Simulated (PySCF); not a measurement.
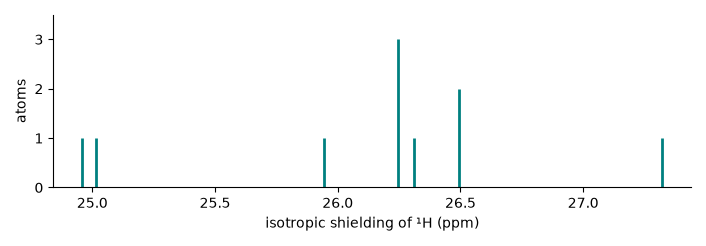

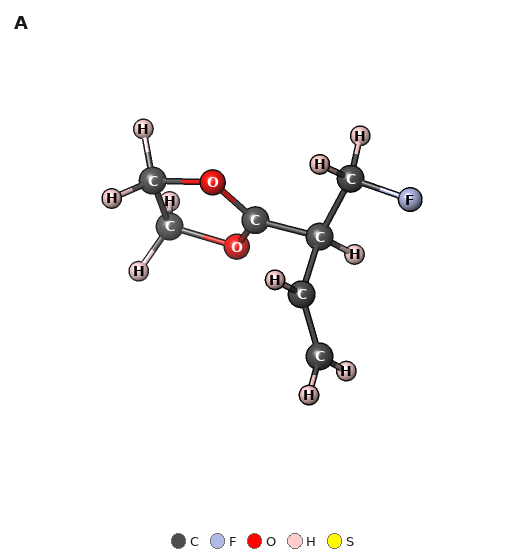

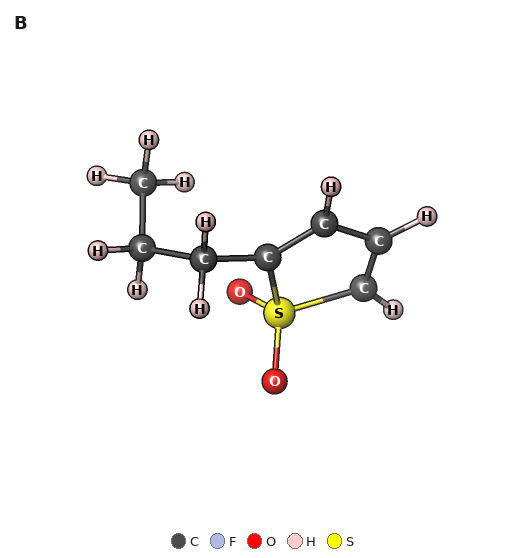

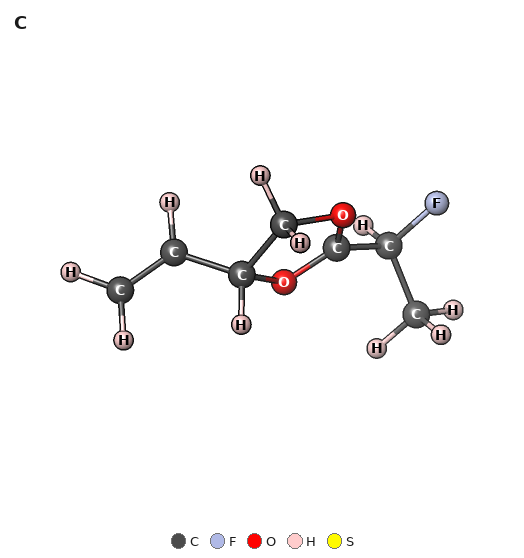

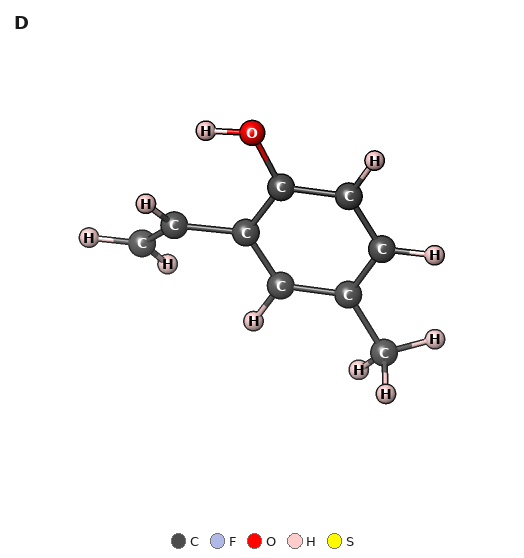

The sticks are computed shieldings of one of the molecules, for one fixed geometry (GFN2-xTB) with near-equal lines merged to their mean. Low shielding means a high chemical shift. Method: GIAO PBE0/pcSseg-1 NMR shielding, non-relativistic, gas phase (PySCF 2.14.0).

**Which molecule gives this pattern?**

A, `C=C[C@H](CF)[C+]1OCCO1`. Its 10 H atoms give lines at 24.96, 25.01, 25.94, 26.25 (3 atoms), 26.31, 26.49 (2 atoms), 27.32 ppm.

Run times: 4 timed runs behind this (PBE0/pcSseg-1 NMR shielding; inputs of 20 atoms) took 35 to 57 s of wall time each, on one thread (processor not recorded).
